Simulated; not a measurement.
Single-point calculation, with input and output: CH₄

The run: single-point calculation of CH₄, SMILES C. Method and program: CCSD(T)/pcseg-2, RHF.

The geometry comes from this level: PBE0-D4/def2-TZVP.

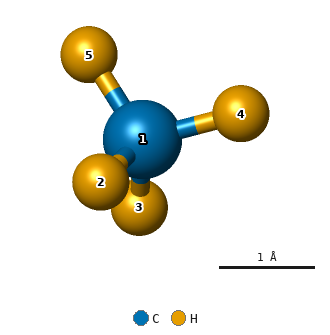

The structure (ball-and-stick view, seen at a tilt; atoms are numbered from 1 in the order of the input).

**The input**
```yaml
basis:
  gaussian:
    orbitals: pcseg-2
crystal:
  periodic: [false, false, false]
  atoms:
    - {symbol: C, position_ang: [0.000000, -0.000000, -0.000000]}
    - {symbol: H, position_ang: [0.159000, -0.243200, 1.050200]}
    - {symbol: H, position_ang: [-1.006700, 0.395200, -0.132900]}
    - {symbol: H, position_ang: [0.119700, -0.899500, -0.603300]}
    - {symbol: H, position_ang: [0.728100, 0.747400, -0.313900]}
scf:
  lower_state_search: light
output: {orbitals: {seedname: orbitals}}
correlation:
  method: ccsd_t
```

Launched with:
```bash
dft run run.yaml --threads 1 --pin off --max-ram 3480MiB --events-out events.jsonl --progress --plain --runs-dir runs
```

**What the program printed**
```
Functional definition: HF
  name "HF"
  exchange = exact_x
  correlation = 0
479 factors; integrals over basis functions are off by at most 1.0e-3 eV
mean field evaluation 1: about -1092.8956 eV, gradient 2.3e1 eV
mean field evaluation 2: about -1092.9000 eV, gradient 2.3e1 eV
mean field evaluation 4: about -1094.2261 eV, gradient 1.5e0 eV
mean field evaluation 8: about -1094.2384 eV, gradient 2.0e-4 eV
mean field evaluation 16: about -1094.2381 eV, gradient 2.6e-1 eV
mean field -1094.23835852 eV, -40.2125179743 hartree, gradient 2.6e-6 eV, S^2 0.000000; 0 other end points of the search recorded, 0 dependent functions left out
1 core orbitals not correlated: weight in the atoms' cores, before any rotation towards them, 1.000 or more for the frozen orbitals, at most 0.000 for the correlated occupied ones
reference -1094.23835852 eV, -40.2125179743 hartree; 4, 4 occupied and 81, 81 virtual orbitals, 479 factors
second order -5.34421716 eV of doubles, -0.00000000 eV of singles
cycle   1  -5.73435460 eV  change   -3.9e-1 eV  update   4.2e-2
cycle   2  -5.87746766 eV  change   -1.4e-1 eV  update   1.2e-2
cycle   3  -5.89416718 eV  change   -1.7e-2 eV  update   3.5e-3
cycle   4  -5.89398700 eV  change    1.8e-4 eV  update   7.9e-4
cycle   5  -5.89405544 eV  change   -6.8e-5 eV  update   1.7e-4
cycle   6  -5.89407007 eV  change   -1.5e-5 eV  update   3.5e-5
cycle   7  -5.89408252 eV  change   -1.2e-5 eV  update   7.4e-6
cycle   8  -5.89408355 eV  change   -1.0e-6 eV  update   1.5e-6
perturbative correction -0.16197367 eV, -0.0059524227 hartree
Total energy: -1100.29441575 eV, -40.4350739724 hartree
```

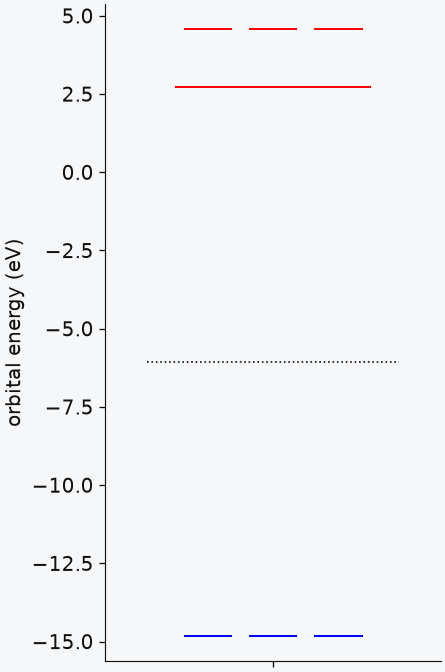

Orbital energies near the frontier (SCF reference); the dotted line parts filled from empty levels, and levels within 0.02 eV of each other stand side by side. Highest filled −14.83 eV, lowest empty 2.73 eV, 17.56 eV apart.

**Results in brief**

- outcome: converged
- total energy: −40.435074 hartree
- SCF energy: −40.212518 hartree
- MP2 energy: −40.408914 hartree
- CCSD energy: −40.429122 hartree
- correlation energy: −0.222556 hartree
- (T) correction: −0.005952 hartree
- basis functions: 86
- T1 diagnostic: 0.007
- SCF solution under orbital rotations: stable
- HOMO of the SCF reference: −14.83 eV
- LUMO of the SCF reference: 2.73 eV
- hardware: 1 thread of Arm Neoverse V2, 24 GiB of memory available, shared host
- wall time: 0.99 s
- peak memory: 0.21 GiB
